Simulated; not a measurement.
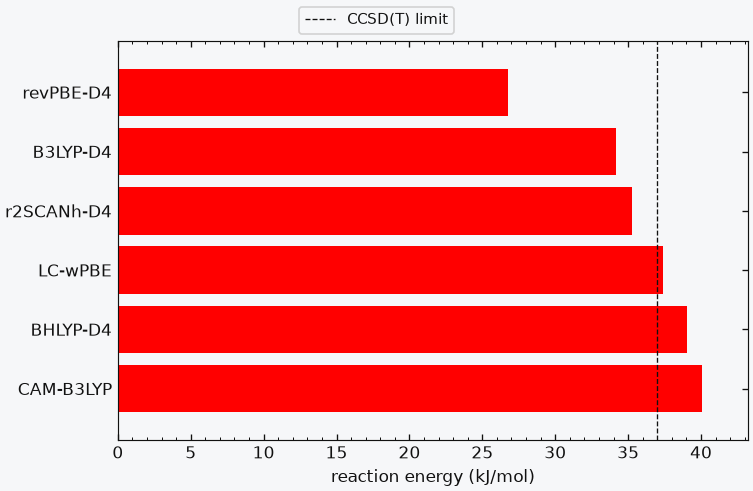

Electronic reaction energy of CH₅BrOSi (CO[SiH2]Br) + CH₄S (CS) → C₂H₈OSSi (CO[SiH2]SC) + HBr (Br) (SMILES in brackets) at several levels (functionals in def2-TZVPP unless a basis is named), isolated molecules at PBE0-D4 triple-zeta geometries, minima by their frequencies, no zero-point or thermal terms. The line is frozen-core CCSD(T) at the basis limit (MP2 extrapolated from triple and quadruple zeta, plus CCSD(T) less MP2 in a smaller set). No dispersion term is added to LC-wPBE and CAM-B3LYP.

Question: What range do the values span, the line included?

Answer: From 26.8 kJ/mol (revPBE-D4) to 40.0 kJ/mol (CAM-B3LYP).

Question: Which level comes closest to the line (CCSD(T) limit), and which misses most?

Answer: Closest LC-wPBE (37.4 kJ/mol), against 37.0 kJ/mol; farthest revPBE-D4 (26.8 kJ/mol).

Caveats: no scalar relativity up to krypton; outer-core shells are correlated without core-valence functions, which makes the correlated values less sure; one conformer of each flexible molecule.
